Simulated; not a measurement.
AlBrHO (SMILES [OH][Al][Br]) (doublet)

Input file:

```
crystal:
  periodic: [false, false, false]
  atoms:
    - {symbol: O, position_ang: [-0.417900, 0.558200, -0.729100]}
    - {symbol: Al, position_ang: [-0.100700, -0.215000, 0.745000]}
    - {symbol: Br, position_ang: [1.740900, -1.539700, 0.836000]}
    - {symbol: H, position_ang: [-1.166700, 1.136400, -0.872200]}
basis:
  gaussian: {orbitals: def2-mTZVPP}
magnetization: {spin_polarized: true, initial_magnetization: 1}
hamiltonian: {xc: {name: LC-wPBE}, dispersion: {method: d3bjatm, functional: pbe}, pseudopotentials: {relativity: scalar}}
output: {forces: true, orbitals: {seedname: orbitals}}
```

Run with:

```sh
dft run molecule.yaml --threads 1 --pin off --max-ram 2610MiB --events-out events.jsonl --progress --plain --runs-dir runs
```

Geometry: PBE0-D4/def2-TZVP.

These are results of isolated molecule in a Gaussian basis; Kohn-Sham density functional theory, functional LC-wPBE, not measurements.

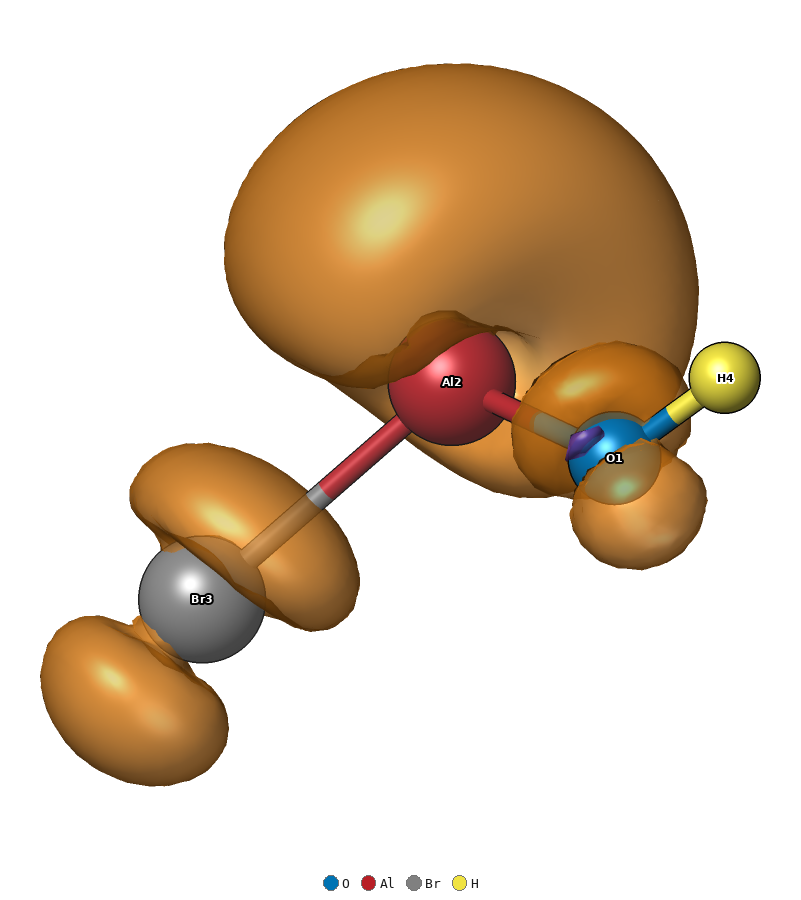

Figure 1. Isosurfaces of the spin density at +0.015 (orange) and −0.015 e/Å³ (purple), seen at an oblique angle.

> Where is the unpaired spin?

The unpaired spin (1 electron) lies mostly on Al2 (about 0.8) and Br3 (about 0.1), in electrons by Hirshfeld's partition.

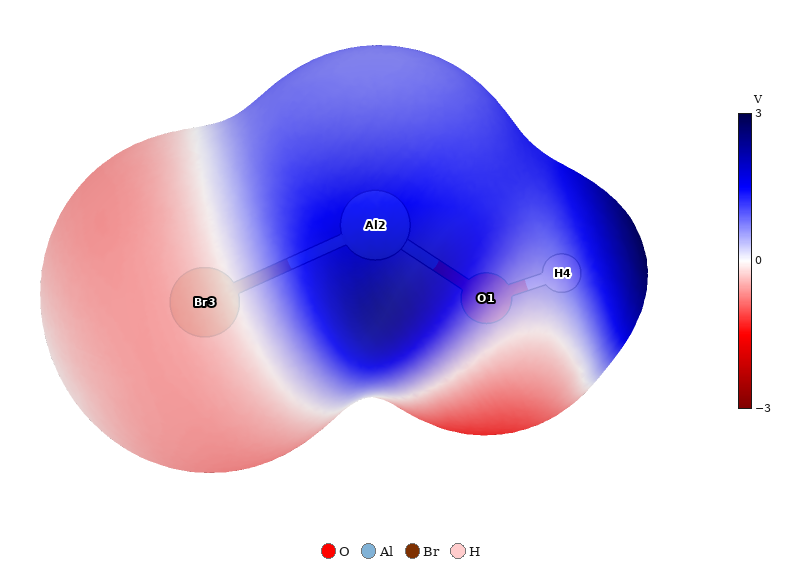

Figure 2. The electrostatic potential painted on the density surface at 0.002 e/bohr³, seen at a tilt; red is negative and blue positive.

> Where is the surface potential most negative and most positive?

The most negative region (about −1.3 V) lies over O1, the most positive (about +2.7 V) over H4. O1 is a likely acceptor of a hydrogen bond.

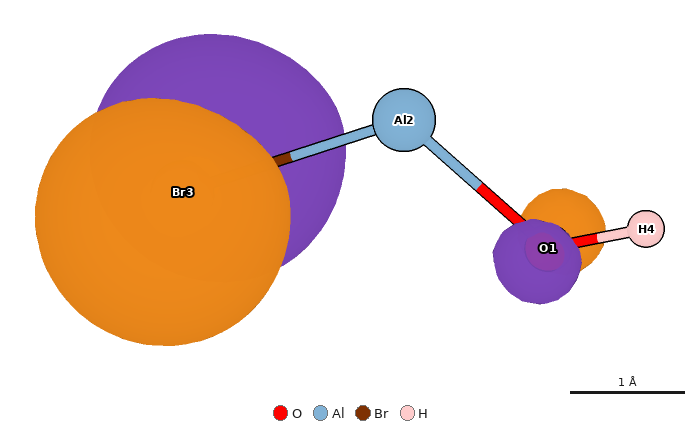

Figure 3. The HOMO−1 (α) at ±0.15 Å⁻³ᐟ² (orange and purple are the two phases), seen at a tilt.

> Describe this orbital and give its energy.

It lies mainly on Br3 (about 90 %); it changes sign across the molecular plane (π type). Its energy is −11.29 eV.

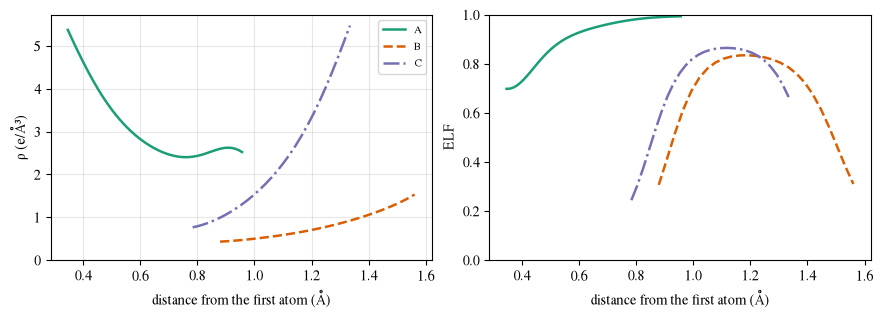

Figure 4. Electron density and electron localisation function along straight lines between neighbouring atoms. The curves leave out the atomic cores.

> Which curve belongs to which contact (Al–Br, Al–O and O–H)? The first atom named is at distance zero.

Curve A: O–H (0.96 Å): ρ is about 3.7 e/Å³ halfway; the ELF climbs to about 1 towards the hydrogen, as it does in any bond to H (a covalent bond by its length). Curve B: Al–Br (2.27 Å): the density is about 0.62 e/Å³ at the midpoint; the ELF peaks at about 0.85 in the valence shell of Br, 1.1 Å from its nucleus, and is about 0.85 at the midpoint. Curve C: Al–O (1.69 Å): ρ at the midpoint is about 0.89 e/Å³; the ELF peaks at about 0.85 in the valence shell of O, 0.6 Å from its nucleus, and is about 0.45 at the midpoint.

Cost: the run behind this (4 atoms in its input) needed 3.9 s on one thread of Arm Neoverse V2. The host was shared, and the program was a development build.
